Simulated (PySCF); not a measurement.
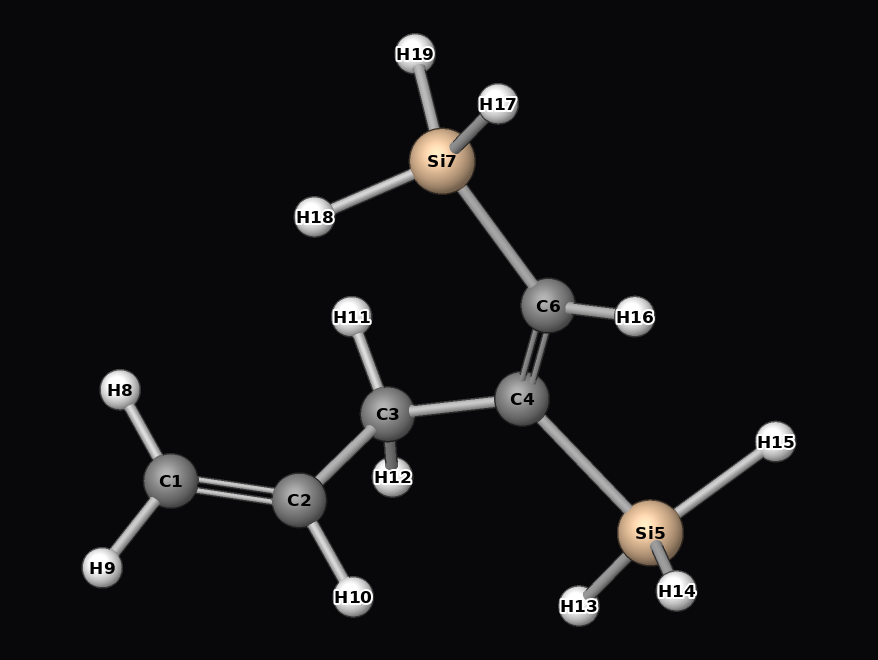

The questions are on isotropic NMR shieldings of the H atoms. Geometry: a frame of a GFN2-xTB molecular-dynamics simulation, not a minimum. Properties computed with GIAO PBE0/pcSseg-1 NMR shielding, non-relativistic, gas phase (PySCF 2.14.0).

List the isotropic NMR shieldings of the H atoms.

| atom | σ (ppm) |
| --- | --- |
| H8 | 26.08 |
| H9 | 25.09 |
| H10 | 25.30 |
| H11 | 28.68 |
| H12 | 28.16 |
| H13 | 26.70 |
| H14 | 26.62 |
| H15 | 25.36 |
| H16 | 24.13 |
| H17 | 28.32 |
| H18 | 28.08 |
| H19 | 27.30 |

Time and hardware: the PBE0/pcSseg-1 NMR shielding run behind this (19 atoms in its input) took 74 s on one thread (processor not recorded).
